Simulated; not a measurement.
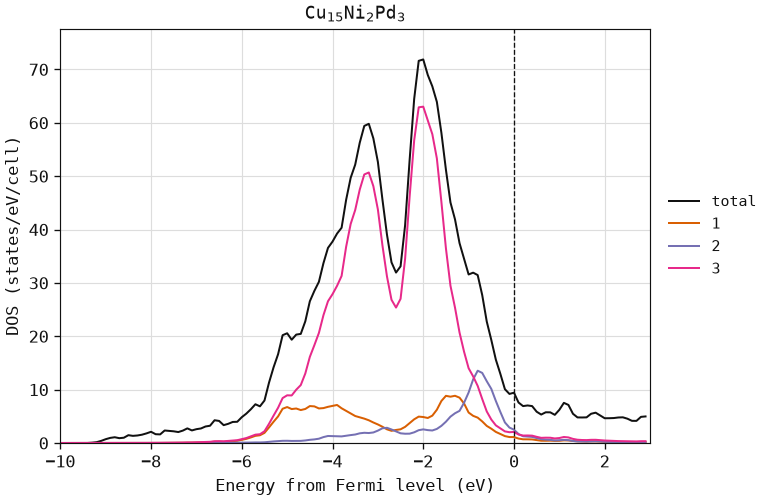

Density of states. Energies are counted from the Fermi level. The partial curves are projected on Löwdin-orthogonalised atomic shells; they sum to less than the total at higher energies, where shells without a projector contribute.

Structure: Cu$_{15}$Ni$_{2}$Pd$_{3}$, space group P1, 20 atoms in the cell; a = 6.32 Å, b = 6.40 Å, c = 6.05 Å, α = 82.71°, β = 84.83°, γ = 76.40°.

Computed with an electronic-structure code: DFT PBEsol, scalar-relativistic, plane waves, PAW, no spin polarisation, 4×5×5 k mesh.

Assign each number in the legend. The candidates: Cu 3d, Ni 3d, Pd 4d.

Answer. 1 is Pd 4d; 2 is Ni 3d; 3 is Cu 3d.

What is the density of states at the Fermi level?

Answer. It is a metal. The density of states at the Fermi level is about 8.6 per eV and cell (mean within 0.25 eV), or 0.43 per atom.

The run has no spin polarisation, so a magnetic state may lie lower. The structure was built from a prototype or by substitution, so it need not be a known phase. The k mesh is coarse for this system.

The PBEsol single point behind this (20 atoms in its input) took 2.6 min on 4 threads of Arm Neoverse V2, with a peak memory of 2.5 GiB. Launch command: `dft run input.yaml --threads 4 --pin off --max-ram 9216MiB --backend cpu --events-out ev --progress --plain --runs-dir out`. The host was shared, and the program was a development build.
